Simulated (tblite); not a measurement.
**IPEA1-xTB run of CH3ClSSn (SMILES C[S][Sn][Cl])**

Aim: the vertical singlet–triplet gap of CH3ClSSn at IPEA1-xTB, from 2 runs. 

The results are computed with tblite 0.8.0.

31 further runs of the same task are left out: 31 set aside as unsound or not needed.

## Step 1: The system as given

The species is CH3ClSSn (7 atoms), meant as a singlet with charge 0. As SMILES, `C[S][Sn][Cl]`. The shape comes from GFN2-xTB, which is rough for such elements, and wasn't checked as a minimum. This is one conformer, not always the lowest.

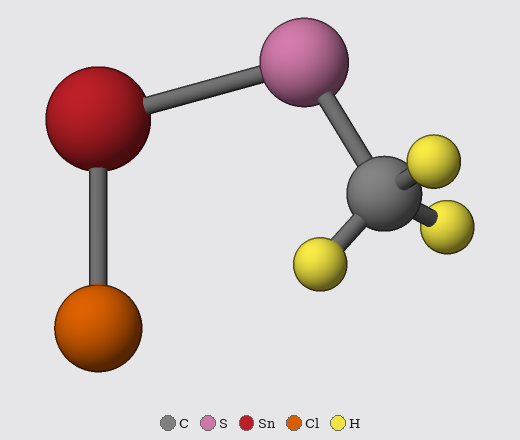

The structure, seen from a chosen angle (carbon grey, sulfur pink, tin red, chlorine orange, hydrogen yellow).

## Step 2: Energy and gradient at IPEA1-xTB

Input file calc.py:

```python
"""IPEA1-xTB energy and gradient"""
import json
import numpy as np
from tblite.interface import Calculator

symbols = ["C", "S", "Sn", "Cl", "H", "H", "H"]
numbers = np.array([6, 16, 50, 17, 1, 1, 1])
positions = np.array([  # bohr
    [-0.451493, 1.333107, -1.304686],
    [-1.749773, 1.104318, 1.891559],
    [0.061586, -2.517399, 4.151974],
    [2.809626, -4.110683, 0.991823],
    [1.293423, 0.267056, -1.449817],
    [-1.850099, 0.605109, -2.611299],
    [-0.113270, 3.318491, -1.669554],
])

tb = Calculator("IPEA1-xTB", numbers, positions, charge=0, uhf=0)
tb.set("accuracy", 0.1)
tb.add("spin-polarization", 1.0)
wfn = tb.singlepoint()

print(f"total energy: {wfn.get('energy') * 627.5095:.8f} kcal/mol")
eps = np.atleast_2d(wfn.get("orbital-energies")) * 27.211386
occ = np.atleast_2d(wfn.get("orbital-occupations"))
filled = occ.sum(axis=0) if eps.shape[0] == 1 else occ[0]
homo = np.nonzero(filled > 0.5)[0].max()
print(f"HOMO {eps[0, homo]:.4f} eV")
if homo + 1 < eps.shape[1]:
    print(f"LUMO {eps[0, homo + 1]:.4f} eV, gap {eps[0, homo + 1] - eps[0, homo]:.4f} eV")
mu = wfn.get("dipole") * 2.541746
print(f"|mu|: {np.linalg.norm(mu):.4f} D, components " + " ".join(f"{c:.4f}" for c in mu))
q = wfn.get("charges")
g = wfn.get("gradient")
print("atom     charge      dE/dx        dE/dy        dE/dz   (Eh/bohr)")
for i, s in enumerate(symbols):
    print(f"{s:<2}{i + 1:<3} {q[i]:9.4f} {g[i, 0]:12.7f} {g[i, 1]:12.7f} {g[i, 2]:12.7f}")
print(f"gradient norm {np.linalg.norm(g):.6f} Eh/bohr")
out = {k: np.asarray(wfn.get(k)).tolist() for k in ("energy", "gradient", "charges", "dipole", "orbital-energies", "orbital-occupations")}
out.update(symbols=symbols, positions=(positions * 0.529177210903).tolist())
json.dump(out, open("results.json", "w"))
```

Run with:

```
$ python calc.py
```

Output:

```text
------------------------------------------------------------
  cycle        total energy    energy error   density error
------------------------------------------------------------
      1     -14.68980046112  -1.4780761E+01   2.9050537E-01
      2     -14.72827257154  -3.8472110E-02   1.4764788E-01
      3     -14.72976628454  -1.4937130E-03   1.0952290E-01
      4     -14.74622301060  -1.6456726E-02   4.0602841E-03
      5     -14.74627690825  -5.3897646E-05   1.1545586E-03
      6     -14.74627946907  -2.5608190E-06   6.1938835E-04
      7     -14.74628099416  -1.5250961E-06   9.2823735E-05
      8     -14.74628102859  -3.4427954E-08   3.8613862E-05
      9     -14.74628103074  -2.1440218E-09   6.3814586E-06
     10     -14.74628103090  -1.6679458E-10   3.4660697E-06
     11     -14.74628103096  -5.5065286E-11   1.6085768E-07
------------------------------------------------------------

 total:                                   0.016 sec
total energy: -9253.43143660 kcal/mol
HOMO -11.4587 eV
LUMO -7.7787 eV, gap 3.6800 eV
|mu|: 3.1991 D, components -1.0902 -0.4045 2.9802
atom     charge      dE/dx        dE/dy        dE/dz   (Eh/bohr)
C 1     -0.0271    0.0017088   -0.0009388   -0.0023378
S 2     -0.1661   -0.0045626    0.0031743    0.0037190
Sn3      0.2362    0.0090018   -0.0046202   -0.0108728
Cl4     -0.1718   -0.0058397    0.0019156    0.0093718
H 5      0.0460   -0.0011848    0.0001328    0.0003202
H 6      0.0422    0.0010727    0.0010569    0.0003910
H 7      0.0407   -0.0001961   -0.0007206   -0.0005913
gradient norm 0.020126 Eh/bohr
```

It took 0.22 s on 1 thread of Intel Xeon at 2.70GHz, shared host.

## Step 3: The triplet, same level

Input file calc.py:

```python
"""IPEA1-xTB energy and gradient with ASE"""
import json
import numpy as np
from ase import Atom, Atoms
from tblite.ase import TBLite
from ase.units import Hartree
from ase.units import Debye

system = Atoms([
    Atom("C", (-0.238920, 0.705450, -0.690410)),
    Atom("S", (-0.925940, 0.584380, 1.000970)),
    Atom("Sn", (0.032590, -1.332150, 2.197130)),
    Atom("Cl", (1.486790, -2.175280, 0.524850)),
    Atom("H", (0.684450, 0.141320, -0.767210)),
    Atom("H", (-0.979030, 0.320210, -1.381840)),
    Atom("H", (-0.059940, 1.756070, -0.883490)),
])
start = system.get_positions()

system.calc = TBLite(
    method="IPEA1-xTB",
    charge=0,
    multiplicity=3,
    accuracy=0.1,
    spin_polarization=1.0,
)
print(f"E: {system.get_potential_energy() / Hartree:.6f} Eh")
print(f"Dipole: {np.linalg.norm(system.get_dipole_moment()) / Debye:.4f} D")
for a, q in zip(system, system.get_charges()):
    print(f"{a.symbol}{a.index + 1} {q:+.4f}")
print("Forces (eV/angstrom):")
for a, F in zip(system, system.get_forces()):
    print(f"{a.symbol:<2} {F[0]:11.6f} {F[1]:11.6f} {F[2]:11.6f}")
json.dump(dict(energy=system.get_potential_energy(), forces=system.get_forces().tolist(), dipole=system.get_dipole_moment().tolist(), charges=system.get_charges().tolist(),
               symbols=system.get_chemical_symbols(), start=start.tolist(), final=system.positions.tolist()), open("results.json", "w"))
```

Run with:

```
$ python calc.py
```

Output:

```text
------------------------------------------------------------
  cycle        total energy    energy error   density error
------------------------------------------------------------
      1     -14.59782444757  -1.4688785E+01   3.0351374E-01
      2     -14.60256624174  -4.7417942E-03   1.8204967E-01
      3     -14.60084978196   1.7164598E-03   3.2401364E-02
      4     -14.60349393699  -2.6441550E-03   6.3279096E-03
      5     -14.60352210078  -2.8163783E-05   4.0125371E-03
      6     -14.60356208276  -3.9981978E-05   1.8488133E-03
      7     -14.60356400418  -1.9214282E-06   7.9692563E-04
      8     -14.60356400383   3.5556269E-10   3.3439394E-04
      9     -14.60356418728  -1.8344826E-07   1.3407512E-04
     10     -14.60356422476  -3.7480248E-08   1.3162170E-05
     11     -14.60356422491  -1.5476154E-10   9.4360473E-06
     12     -14.60356422501  -9.4839692E-11   3.6080341E-06
     13     -14.60356422503  -1.9619861E-11   4.3225105E-08
------------------------------------------------------------

 total:                                   0.017 sec
E: -14.603564 Eh
Dipole: 3.0985 D
C1 -0.0219
S2 -0.0209
Sn3 +0.0332
Cl4 -0.1727
H5 +0.0673
H6 +0.0538
H7 +0.0611
Forces (eV/angstrom):
C    -0.343257   -0.217119    0.413205
S    -0.093429    0.848470   -0.921569
Sn   -0.122368   -0.339271    0.780531
Cl    0.501610   -0.334375   -0.513450
H     0.001520    0.067026    0.108404
H    -0.021470   -0.107687   -0.016466
H     0.077394    0.082956    0.149344
```

Wall time 0.28 s (1 thread of Intel Xeon at 2.70GHz, shared host).

## Step 4: Summary of results

Level: IPEA1-xTB.

```
                                        quantity         value
                           singlet: total energy  -14.74628 Eh
                          singlet: dipole moment        3.20 D
                            singlet: HOMO energy     -11.46 eV
                            singlet: LUMO energy      -7.78 eV
                          singlet: HOMO–LUMO gap       3.68 eV
               singlet: largest force on an atom    0.764 eV/Å
                           triplet: total energy  -14.60356 Eh
                          triplet: dipole moment        3.10 D
               triplet: largest force on an atom    1.256 eV/Å
vertical energy of the triplet above the singlet      3.884 eV
```

**Reading.** At this shape the triplet lies 3.88 eV (90 kcal/mol) above the singlet. The largest force (singlet) is 0.76 eV/Å: the shape isn't a stationary point for this species at this level.
